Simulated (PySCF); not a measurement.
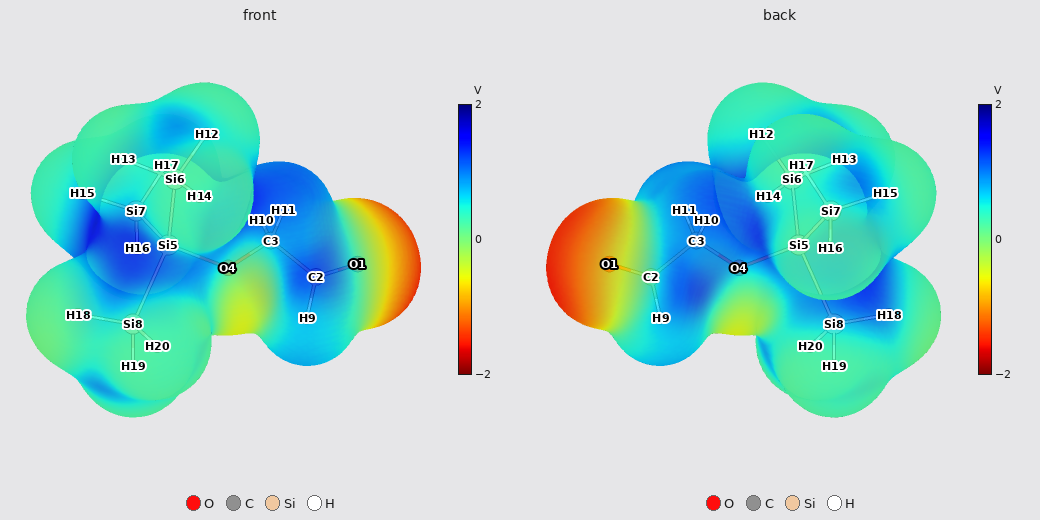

Figure 1: C₂H₁₂O₂Si₄ (SMILES O=CCO[Si]([SiH3])([SiH3])[SiH3]). The electrostatic potential painted on the density surface at 0.002 e/bohr³, seen from the front and from behind; red is negative and blue positive.

Geometry: GFN2-xTB.

The calculation used PySCF, PBE0/pcSseg-1, SCF density, gas phase, non-relativistic.

Input file:

```
{"job": {"kind": "nmr", "xc": "PBE0", "basis": "pcSseg-1"}, "charge": 0, "multiplicity": 1}
O      4.089744    -0.509112     1.394658
C      2.900523    -0.421328     1.493995
C      1.957769    -0.105362     0.362046
O      0.648739    -0.099103     0.805726
Si    -0.728703     0.068360    -0.109703
Si    -0.641399     2.161890    -1.166531
Si    -0.739949    -1.670134    -1.686085
Si    -2.222654    -0.122813     1.661975
H      2.373277    -0.569219     2.455373
H      2.101585    -0.851893    -0.432628
H      2.232465     0.872664    -0.060078
H      0.486552     2.299020    -2.101978
H     -1.858120     2.391777    -1.948007
H     -0.506301     3.298919    -0.247939
H     -1.976894    -1.649558    -2.468747
H     -0.624492    -3.012656    -1.103720
H      0.364911    -1.585171    -2.655180
H     -3.575682    -0.004820     1.106896
H     -2.181247    -1.399590     2.382165
H     -2.105272     0.918808     2.687458
```

Command:

```sh
OMP_NUM_THREADS=1 python probes_run.py task.json out
```

Which sites attract a positive test charge, and which a negative one?

Answer. A positive charge is drawn to the negative regions and a negative charge to the positive ones. The most negative region (about −1.5 V, or −35 kcal/mol for a unit charge) lies over O1, the most positive (about +1.5 V, or +35 kcal/mol for a unit charge) over Si5. O1 is a likely acceptor of a hydrogen bond.

How polar is the molecule by this calculation?

Answer. Its dipole moment is 2.26 D.

The PBE0/pcSseg-1 NMR shielding run behind this (20 atoms in its input) took 3.3 min on one thread of AMD EPYC, with a peak memory of 1.1 GiB. The host was shared with other jobs, which can slow a run.
